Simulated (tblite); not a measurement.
## Run report: SiHCl₃, geometry relaxation

SiHCl₃ (trichlorosilane), computed with GFN2-xTB geometry optimisation, gas phase (tblite 0.8.0).

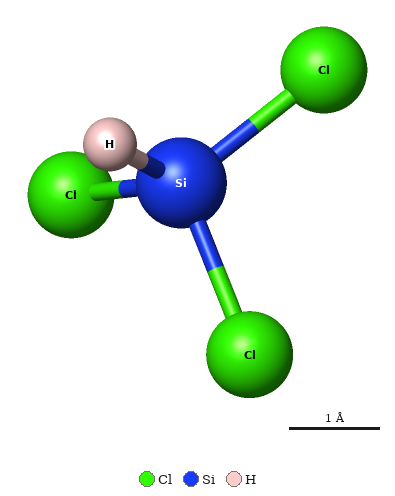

Fig. 1: The starting structure (ball-and-stick view, seen at a tilt). Bond lengths as drawn: Cl–Si 2.05 to 2.11 Å and H–Si 1.51 Å.

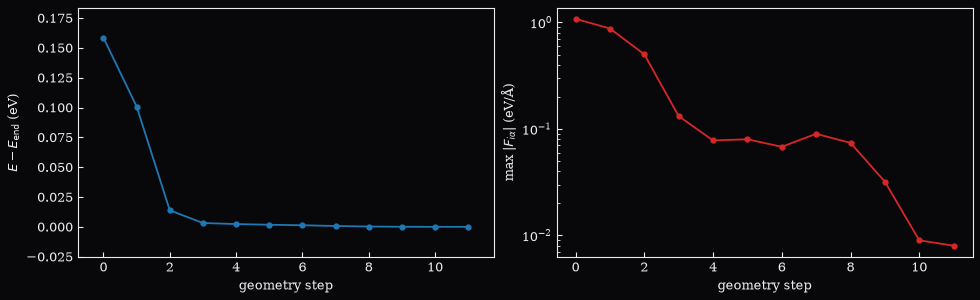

Fig. 2: Progress of the relaxation, step by step (steps are counted from 0).

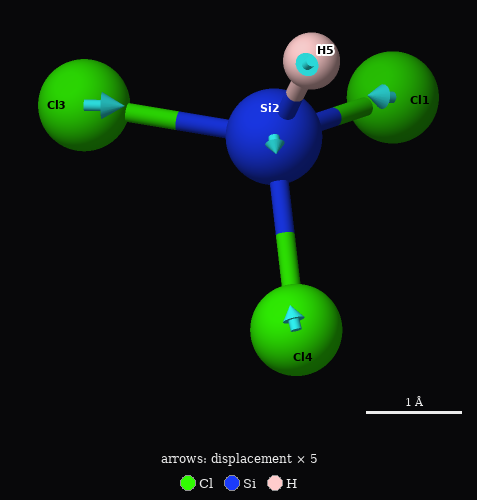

Fig. 3: The starting structure with the displacements as teal arrows, magnified 5 times (ball-and-stick view, seen at a tilt). The two geometries are laid on each other by the best rigid fit. Cl3 moves most after the best rigid fit: 0.086 Å. By element the largest moves are Cl 0.086 Å, H 0.066 Å, Si 0.042 Å. Among the contacts that change: Si2–Cl4 2.106 → 2.010 Å, Si2–Cl3 2.080 → 2.010 Å, Si2–H5 1.511 → 1.450 Å, Cl1–Si2 2.053 → 2.010 Å. Among the angles that change: Cl4–Si2–H5 106.9° → 109.6°, Cl1–Si2–Cl3 112.3° → 109.8°. The energy falls by 0.158 eV in 11 geometry steps. Largest force component: 1.1 eV/Å at the start, 0.008 eV/Å at the end. (Atoms are counted from 1 in the order of the input.)

The input and output of the run follow.

**Input**
```
{"job": {"kind": "relax", "xc": "GFN2-xTB", "basis": "xTB"}, "charge": 0, "multiplicity": 1}
Cl    -0.940600     1.718300    -0.573600
Si    -0.033700     0.006500     0.107400
Cl    -1.016800    -1.712500    -0.527500
Cl     1.929300    -0.032500    -0.654200
H      0.079000     0.025900     1.613600
```

The first line tells a small driver script what to run in tblite; the rest is the geometry in Å.

Launch command:
```bash
OMP_NUM_THREADS=1 python <driver script> task.json out
```

**Output**
```
step      E/eV     max force
  0    -435.78327    1.149
  1    -435.84090    0.933
  2    -435.92786    0.536
  3    -435.93853    0.140
  4    -435.93940    0.087
  5    -435.93997    0.087
  6    -435.94041    0.075
  7    -435.94101    0.102
  8    -435.94147    0.083
  9    -435.94167    0.036
 10    -435.94171    0.012
 11    -435.94172    0.009
```

**Trajectory as extended XYZ (Å, eV, eV/Å), 12 frames, from step=0 to step=11**
```
5
Properties=species:S:1:pos:R:3:forces:R:3 step=0 energy=-435.78327
Cl   -0.9406    1.7183   -0.5736    0.2970  -0.7230   0.2550
Si   -0.0337    0.0065    0.1074    0.4710  -0.1740   0.0500
Cl   -1.0168   -1.7125   -0.5275    0.4600   0.9190   0.3110
Cl    1.9293   -0.0325   -0.6542   -1.0820   0.0040   0.3870
H     0.0790    0.0259    1.6136   -0.1460  -0.0260  -1.0020
5
Properties=species:S:1:pos:R:3:forces:R:3 step=1 energy=-435.84090
Cl   -0.9363    1.7080   -0.5700    0.2450  -0.6170   0.2200
Si   -0.0270    0.0040    0.1081    0.3750  -0.1260  -0.0060
Cl   -1.0102   -1.6993   -0.5231    0.3820   0.7700   0.2620
Cl    1.9139   -0.0325   -0.6487   -0.8780  -0.0030   0.3160
H     0.0769    0.0255    1.5993   -0.1230  -0.0240  -0.7920
5
Properties=species:S:1:pos:R:3:forces:R:3 step=2 energy=-435.92786
Cl   -0.9170    1.6593   -0.5527   -0.0640  -0.0090   0.0120
Si    0.0026   -0.0059    0.1076   -0.2920   0.1560  -0.2200
Cl   -0.9801   -1.6386   -0.5024   -0.1170  -0.1170  -0.0350
Cl    1.8446   -0.0327   -0.6237    0.5020  -0.0280  -0.1870
H     0.0672    0.0236    1.5368   -0.0280  -0.0030   0.4300
5
Properties=species:S:1:pos:R:3:forces:R:3 step=3 energy=-435.93853
Cl   -0.9218    1.6697   -0.5563    0.0010  -0.1320   0.0480
Si   -0.0069   -0.0022    0.1055    0.0120   0.0380  -0.0620
Cl   -0.9878   -1.6529   -0.5072    0.0240   0.1250   0.0440
Cl    1.8647   -0.0329   -0.6310    0.0140  -0.0200  -0.0060
H     0.0690    0.0240    1.5547   -0.0510  -0.0110  -0.0240
5
Properties=species:S:1:pos:R:3:forces:R:3 step=4 energy=-435.93940
Cl   -0.9212    1.6663   -0.5551   -0.0250  -0.0780   0.0280
Si   -0.0059   -0.0019    0.1045    0.0100   0.0370  -0.0330
Cl   -0.9865   -1.6493   -0.5060   -0.0060   0.0710   0.0240
Cl    1.8629   -0.0332   -0.6304    0.0660  -0.0200  -0.0250
H     0.0680    0.0238    1.5526   -0.0460  -0.0100   0.0060
5
Properties=species:S:1:pos:R:3:forces:R:3 step=5 energy=-435.93997
Cl   -0.9214    1.6626   -0.5537   -0.0510  -0.0180   0.0040
Si   -0.0052   -0.0009    0.1032    0.0380   0.0200   0.0080
Cl   -0.9859   -1.6456   -0.5047   -0.0280   0.0250   0.0060
Cl    1.8634   -0.0338   -0.6306    0.0800  -0.0180  -0.0290
H     0.0664    0.0234    1.5515   -0.0390  -0.0080   0.0100
5
Properties=species:S:1:pos:R:3:forces:R:3 step=6 energy=-435.94041
Cl   -0.9227    1.6597   -0.5527   -0.0640   0.0210  -0.0110
Si   -0.0040    0.0003    0.1023    0.0680  -0.0010   0.0320
Cl   -0.9862   -1.6426   -0.5037   -0.0360   0.0010  -0.0030
Cl    1.8657   -0.0346   -0.6315    0.0620  -0.0150  -0.0210
H     0.0644    0.0230    1.5512   -0.0300  -0.0060   0.0030
5
Properties=species:S:1:pos:R:3:forces:R:3 step=7 energy=-435.94101
Cl   -0.9260    1.6562   -0.5516   -0.0630   0.0510  -0.0230
Si   -0.0009    0.0020    0.1017    0.0900  -0.0250   0.0410
Cl   -0.9875   -1.6386   -0.5025   -0.0330  -0.0150  -0.0100
Cl    1.8706   -0.0362   -0.6333    0.0210  -0.0090  -0.0040
H     0.0610    0.0223    1.5513   -0.0150  -0.0030  -0.0040
5
Properties=species:S:1:pos:R:3:forces:R:3 step=8 energy=-435.94147
Cl   -0.9301    1.6541   -0.5510   -0.0420   0.0450  -0.0210
Si    0.0034    0.0032    0.1017    0.0740  -0.0300   0.0230
Cl   -0.9893   -1.6354   -0.5016   -0.0190  -0.0120  -0.0100
Cl    1.8756   -0.0377   -0.6350   -0.0130  -0.0040   0.0110
H     0.0578    0.0216    1.5515    0.0010   0.0010  -0.0040
5
Properties=species:S:1:pos:R:3:forces:R:3 step=9 energy=-435.94167
Cl   -0.9329    1.6538   -0.5511   -0.0160   0.0160  -0.0090
Si    0.0067    0.0032    0.1021    0.0320  -0.0160   0.0010
Cl   -0.9906   -1.6341   -0.5014   -0.0060  -0.0010  -0.0070
Cl    1.8779   -0.0385   -0.6356   -0.0190  -0.0020   0.0140
H     0.0562    0.0213    1.5517    0.0090   0.0030   0.0010
5
Properties=species:S:1:pos:R:3:forces:R:3 step=10 energy=-435.94171
Cl   -0.9335    1.6542   -0.5514   -0.0060  -0.0010  -0.0020
Si    0.0077    0.0029    0.1022    0.0050  -0.0040  -0.0050
Cl   -0.9909   -1.6341   -0.5016   -0.0020   0.0040  -0.0050
Cl    1.8777   -0.0386   -0.6354   -0.0070  -0.0020   0.0090
H     0.0563    0.0213    1.5517    0.0090   0.0030   0.0030
5
Properties=species:S:1:pos:R:3:forces:R:3 step=11 energy=-435.94172
Cl   -0.9336    1.6544   -0.5515   -0.0040  -0.0050   0.0000
Si    0.0078    0.0027    0.1022   -0.0030   0.0000  -0.0030
Cl   -0.9909   -1.6342   -0.5017   -0.0020   0.0040  -0.0040
Cl    1.8774   -0.0386   -0.6352    0.0000  -0.0020   0.0060
H     0.0566    0.0214    1.5517    0.0080   0.0030   0.0010
```

**Results in brief**

- outcome: converged
- total energy: −435.9417 eV
- hardware: 1 CPU thread, shared host
- peak memory: 0.19 GiB

The GFN2-xTB geometry optimisation behind this (5 atoms in its input) took 0.05 s (wall time) on one thread of Arm Neoverse V2. The machine was shared with other jobs.
